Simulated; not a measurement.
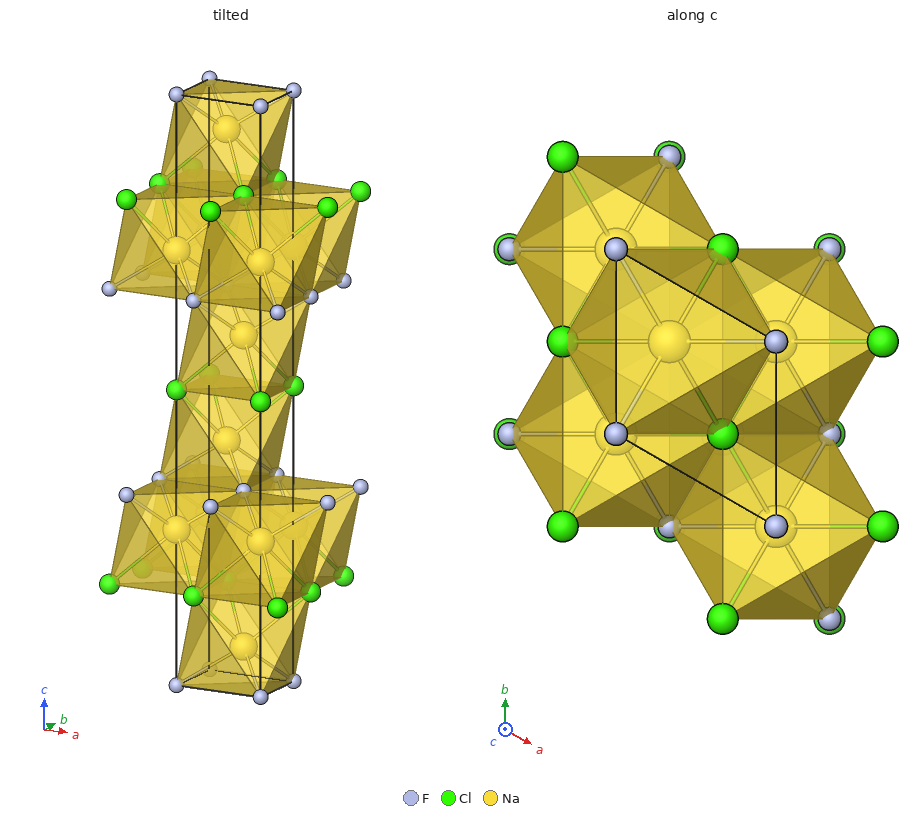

A polyhedral rendering, viewed slightly off an axis and along the c axis. The parallelepiped is the conventional unit cell. Some atoms of the next cells are drawn as well.

Na2ClF, space group R-3m (No. 166), a = 3.596 Å, b = 3.596 Å, c = 17.762 Å, α = 90.00°, β = 90.00°, γ = 120.00°. The model was built from a structure type filled with these elements by a generator (whether the compound takes this form wasn't checked). The cell was then strained or its atoms displaced on purpose. An electronic-structure calculation with the program was run on it.

This one geometry was computed with an electronic-structure code (DFT, plane waves, PAW) at three levels of theory: r2SCAN, PBE and HSE06. It was relaxed with r2SCAN and then strained.

**Which level gives the highest pressure at this volume, and what does that say about its equilibrium volume?**

Highest: PBE (2.5 GPa), which points to the largest equilibrium volume. Lowest, with the smallest volume: r2SCAN (0.5 GPa). Levels within 0.5 GPa of each other can't be told apart.

**How does the band gap change with the level of theory?**

PBE: a gap of 4.33 eV, direct; r2SCAN: a gap of 5.01 eV, direct; HSE06: a gap of 5.78 eV, direct.

**Collect the results in a table.**

| level | cutoff (eV) | k-mesh of the run's cell | gap (eV) | pressure (GPa) |
| --- | --- | --- | --- | --- |
| r2SCAN | 500 | 8×8×8 | 5.01 | 0.5 |
| PBE | 420 | 8×8×8 | 4.33 | 2.5 |
| HSE06 | 420 | 6×6×6 | 5.78 | 1.4 |

Gaps are taken on the k-mesh, the band path or extra points of each run.

Wall-clock times with 4 atoms in the input: PBE single point, 4.1 s; r2SCAN single point, 7.6 s; HSE06 single point, 3.2 min. They ran on 4 threads (processor not recorded). Launch command: `dft run input.yaml --threads 4 --pin off --max-ram 3686MiB --backend cpu --events-out ev --progress --plain --runs-dir out`. Each time covers all that its run computed. The program was a development build.
